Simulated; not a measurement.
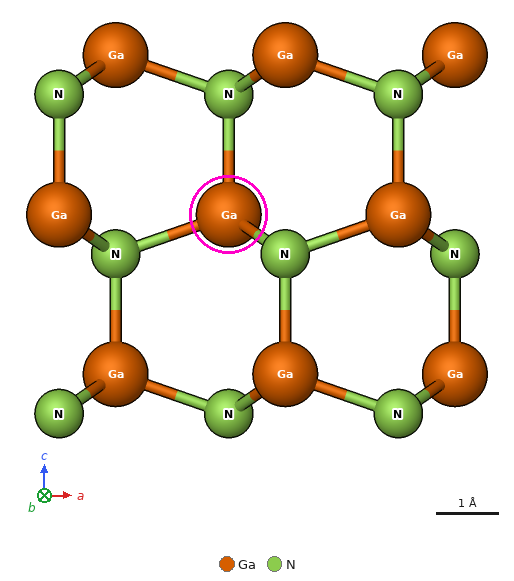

Perfect GaN. A ball-and-stick model of the atoms within 4.6 Å of one point, in a slice 3.4 Å thick across the line of sight, seen along the b axis.

Level of theory: DFT, HSE06, PAW, plane waves. Settings: plane-wave cutoff 420 eV; k-point mesh 1 × 1 × 1; mesh shifted by (0.25, 0.25, 0.25); no spin polarisation. Fermi-Dirac smearing of 0.01 eV. The axes drawn are those of the host's conventional cell.

A gallium atom is replaced by aluminium at the ringed place, in charge state 0. The supercell has 96 sites, and the atoms are relaxed at the host's cell.

Q: How do the neighbours respond?

A: In the host the Ga atom has 4 N at 1.95 Å; the Al atom ends with 4 N at 1.90 to 1.91 Å. Of the host's atoms, a nitrogen atom moves furthest from its site, by 0.05 Å.

The relaxed defect, seen from the same direction:

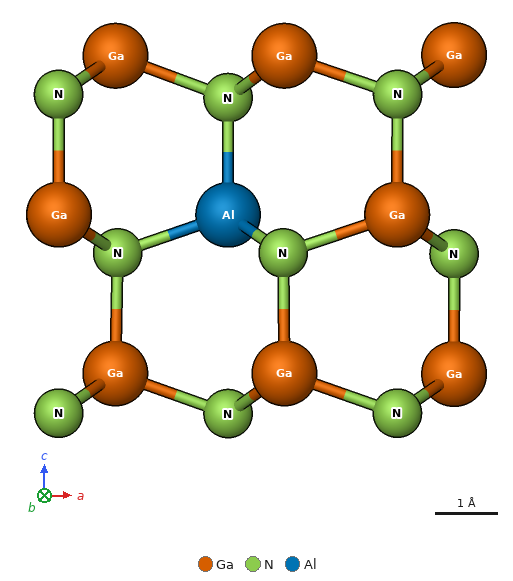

Run time: the HSE06 relaxation behind this (96 atoms in its input) took 40 s of wall time on one NVIDIA GB200 GPU, with 8 threads of Arm Neoverse V2. The machine was shared with other jobs. The program was a development build.
